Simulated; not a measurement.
# Calculations on H8CO6

**1. Relaxation**

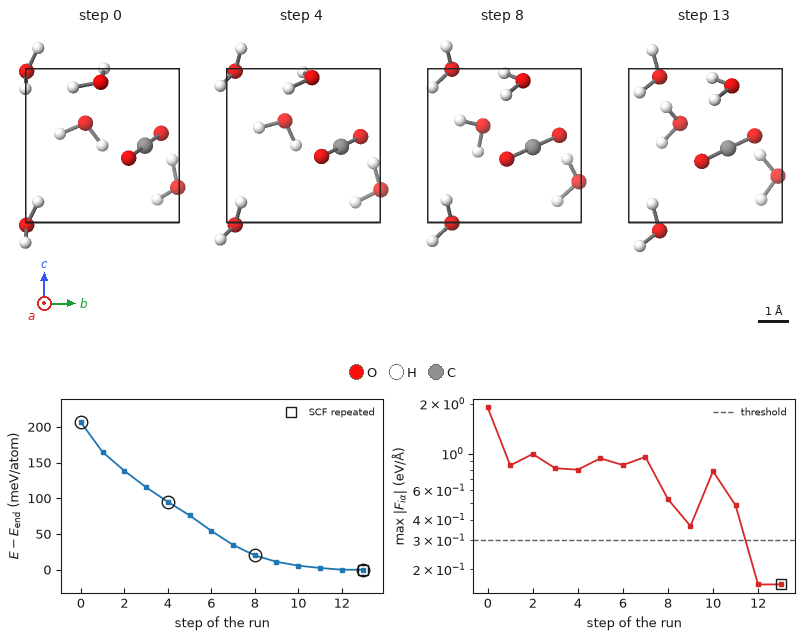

Frames of a relaxation of an amorphous cell of composition H₈CO₆, marked on the history of the run. Style: ball-and-stick. Shown: the cell of the calculation (origin shifted), along the a axis.

The cell holds 4 H2O + 1 CO2. The run prepares the start of a later molecular dynamics calculation, from a guessed geometry.

Method: DFT PBE-D3(BJ), scalar-relativistic, plane waves, PAW. Settings: plane-wave cutoff 420 eV; k-point mesh 1 × 1 × 1; occupations fermi dirac; smearing width 0.05 eV; no spin polarisation; atoms relaxed in a fixed cell; force threshold 0.3 eV/Å; at most 15 steps.

Q: What happens along the run?

A: The energy falls by 207 meV per atom in 12 accepted moves (13 points after the start). Largest force component: 1.9 eV/Å at the start, 0.16 eV/Å at the end. 1 step only repeated the SCF at the same geometry. The largest move is that of an H atom, 1.80 Å along [−2 −3 0]. By element the largest moves are H 1.80 Å, O 1.06 Å, C 0.70 Å. The lattice vectors keep their values. Near-neighbour distances that change, for instance: H–O 0.969 → 0.997 Å, C–O 1.179 → 1.169 Å. Among the angles between lasting bonds that change: H–O–H 104.0° → 99.6°, H–O–H 104.0° → 108.0°. From step 0 to 4: an H atom moves most (0.75 Å), energy −111 meV per atom. From step 4 to 8: an H atom moves most (0.74 Å), energy −75.0 meV per atom. From step 8 to 13: an H atom moves most (0.67 Å), energy −20.1 meV per atom.

```json
{"step": "0", "E − E(0), meV/atom": "0.00", "largest force component, eV/Å": "1.8970", "note": ""}
{"step": "1", "E − E(0), meV/atom": "-41.69", "largest force component, eV/Å": "0.8483", "note": ""}
{"step": "2", "E − E(0), meV/atom": "-67.92", "largest force component, eV/Å": "0.9945", "note": ""}
{"step": "3", "E − E(0), meV/atom": "-91.00", "largest force component, eV/Å": "0.8156", "note": ""}
{"step": "4", "E − E(0), meV/atom": "-111.43", "largest force component, eV/Å": "0.7997", "note": ""}
{"step": "5", "E − E(0), meV/atom": "-130.37", "largest force component, eV/Å": "0.9361", "note": ""}
{"step": "6", "E − E(0), meV/atom": "-152.12", "largest force component, eV/Å": "0.8526", "note": ""}
{"step": "7", "E − E(0), meV/atom": "-171.73", "largest force component, eV/Å": "0.9548", "note": ""}
{"step": "8", "E − E(0), meV/atom": "-186.47", "largest force component, eV/Å": "0.5309", "note": ""}
{"step": "9", "E − E(0), meV/atom": "-195.45", "largest force component, eV/Å": "0.3656", "note": ""}
{"step": "10", "E − E(0), meV/atom": "-200.89", "largest force component, eV/Å": "0.7825", "note": ""}
{"step": "11", "E − E(0), meV/atom": "-204.06", "largest force component, eV/Å": "0.4877", "note": ""}
{"step": "12", "E − E(0), meV/atom": "-206.57", "largest force component, eV/Å": "0.1623", "note": ""}
{"step": "13", "E − E(0), meV/atom": "-206.57", "largest force component, eV/Å": "0.1624", "note": "same geometry, SCF repeated"}
```

Limits of the set-up: the program's low-accuracy preset was used; the periodic images lie only 5.3 Å apart, so the values are limited by the cell's size.

**2. Dynamics**

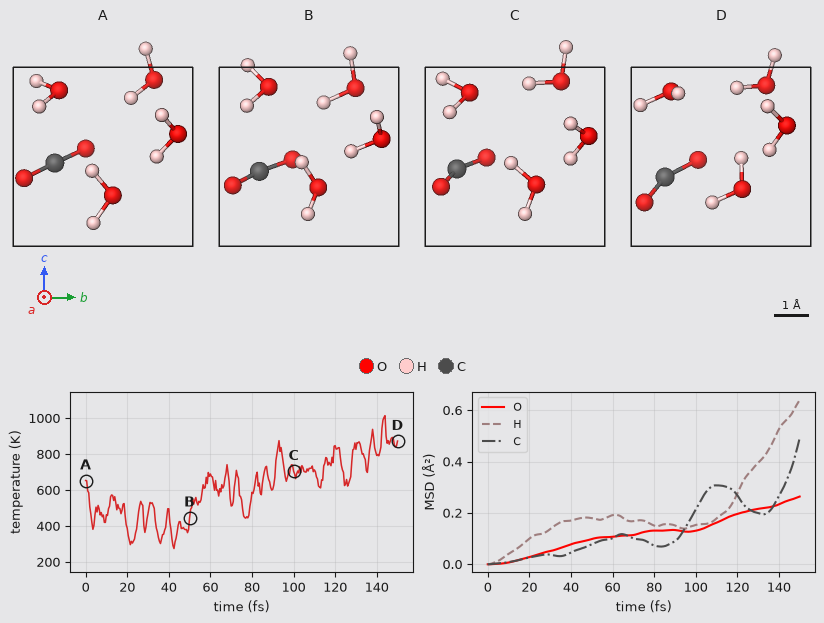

First-principles dynamics of a periodic cell with 4 H2O + 1 CO2 at 1.295 g/cm³, 150 fs long. Frames (A at 0 fs, B at 50 fs, C at 100 fs, D at 150 fs) and the history of the run. Style: ball-and-stick. Shown: the simulation cell, along the a axis. Atoms that leave the cell re-enter on the other side.

These are results of DFT PBE-D3(BJ), scalar-relativistic, plane waves, PAW, not measurements. Settings: plane-wave cutoff 420 eV; k-point mesh 1 × 1 × 1; Fermi-Dirac smearing 0.05 eV; low-accuracy preset; Langevin thermostat (NVT); set temperature 700 K; time step 0.5 fs; H given the mass 2.014 u; friction 0.02 per fs.

Q: What happens in this trajectory?

A: In the second half of the run the atoms are, in the root-mean-square, this far from where they began (common drift taken out): H 0.53 Å, C 0.47 Å, O 0.42 Å. The heavy atoms stay within a fraction of a molecule's size of their starting places; so short a run doesn't tell a liquid from a solid. Over the second half the temperature averages 733 K (spread ±114 K). The potential energy still changes at the end, so equilibrium isn't shown. The potential energy in the second half lies on average 90.6 meV per atom above the first frame.

Limits of the set-up: the program's low-accuracy preset was used; masses were changed (H 2.014 u), which shifts the vibrations; the periodic images lie only 5.3 Å apart, so the values are limited by the cell's size.

The run took roughly 2.9 core-minutes on a shared host.

**3. Dynamics**

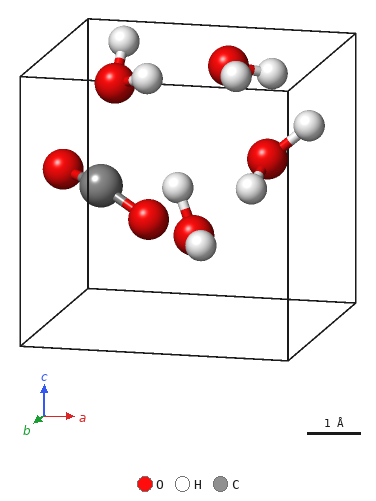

Starting frame of a dynamics run of a periodic cell with 4 H2O + 1 CO2 at 1.295 g/cm³. It starts from the last geometry of an earlier run, with fresh velocities. Style: ball-and-stick. Shown: the simulation cell, from a free direction.

Theory: DFT PBE-D3(BJ), scalar-relativistic, plane waves, PAW.

Input
```yaml
accuracy: low
crystal:
  lattice:
    - [5.299086, 0.0, 0.0]
    - [0.0, 5.299086, 0.0]
    - [0.0, 0.0, 5.299086]
  atoms:
    - { symbol: O, position: [0.89500966, 0.89971924, 0.71833004] }
    - { symbol: H, position: [0.81041219, 0.80290882, 0.58255098] }
    - { symbol: H, position: [1.02351942, 0.79223552, 0.82586622] }
    - { symbol: O, position: [0.5571363, 0.650468, 0.36319906] }
    - { symbol: H, position: [0.5409204, 0.48301765, 0.28891582] }
    - { symbol: H, position: [0.49549678, 0.64470542, 0.53602808] }
    - { symbol: O, position: [0.29653882, 0.78455811, 0.94237448] }
    - { symbol: H, position: [0.37497452, 0.62065623, 0.92876178] }
    - { symbol: H, position: [0.34172951, 0.83219931, 1.11044674] }
    - { symbol: O, position: [0.58613198, 0.25413511, 0.90857318] }
    - { symbol: H, position: [0.57110098, 0.08176171, 0.83198737] }
    - { symbol: H, position: [0.7587964, 0.29268162, 0.89783239] }
    - { symbol: C, position: [0.10141978, 0.21934813, 0.43064488] }
    - { symbol: O, position: [0.00639394, 0.40411596, 0.52653699] }
    - { symbol: O, position: [0.24995556, 0.10485854, 0.28894792] }
basis:
  ecutwfc: 420.0
kpoints:
  mp_grid: { grid: [1, 1, 1] }
hamiltonian:
  xc: pbe
  dispersion: d3bj
scf:
  occupations: { method: fermi_dirac, width: 0.002 }
  lower_state_search: "off"
md:
  timestep: 0.5
  n_steps: 200
  ensemble: nve
  temperature: 700.0
  initial_velocities: maxwell_boltzmann
  seed: 685459
  masses: [{ species: H, mass: 2.014 }]
```

Run as
```bash
dft run input.yaml --threads 1 --pin off --max-ram 3072MiB --backend cpu --events-out ev --progress --plain --runs-dir out
```

**What does the trajectory do?**

The mean temperature in the second half is 715 K (standard deviation 140 K). The potential energy in the second half lies on average 1.9 meV per atom below the first frame. In the second half of the run the atoms are, in the root-mean-square, this far from where they began (common drift taken out): H 0.76 Å, O 0.35 Å, C 0.30 Å. The heavy atoms stay within a fraction of a molecule's size of their starting places, while the hydrogen atoms travel further, as molecules turn; so short a run doesn't tell a liquid from a solid.

Along the run (each row but the first and the last is the mean over the interval that it begins):

```json
{"time (fs)": "0.0", "potential energy (meV/atom)": "0.0", "T (K)": "700"}
{"time (fs)": "12.5", "potential energy (meV/atom)": "-4.5", "T (K)": "737"}
{"time (fs)": "25.0", "potential energy (meV/atom)": "3.0", "T (K)": "675"}
{"time (fs)": "37.5", "potential energy (meV/atom)": "2.6", "T (K)": "678"}
{"time (fs)": "50.0", "potential energy (meV/atom)": "4.1", "T (K)": "666"}
{"time (fs)": "62.5", "potential energy (meV/atom)": "-2.7", "T (K)": "722"}
{"time (fs)": "75.0", "potential energy (meV/atom)": "-16.3", "T (K)": "835"}
{"time (fs)": "87.5", "potential energy (meV/atom)": "6.6", "T (K)": "645"}
{"time (fs)": "100.0", "potential energy (meV/atom)": "19.3", "T (K)": "540"}
```

The paths of the atoms:

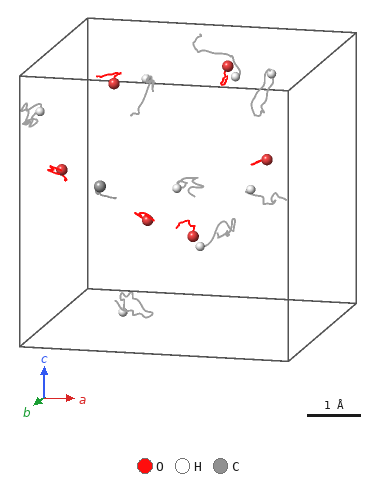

Limits of the set-up: the program's low-accuracy preset was used; masses were changed (H 2.014 u), which shifts the vibrations; the periodic images lie only 5.3 Å apart, so the values are limited by the cell's size.

The run took of the order of 100 core-seconds on a shared host.
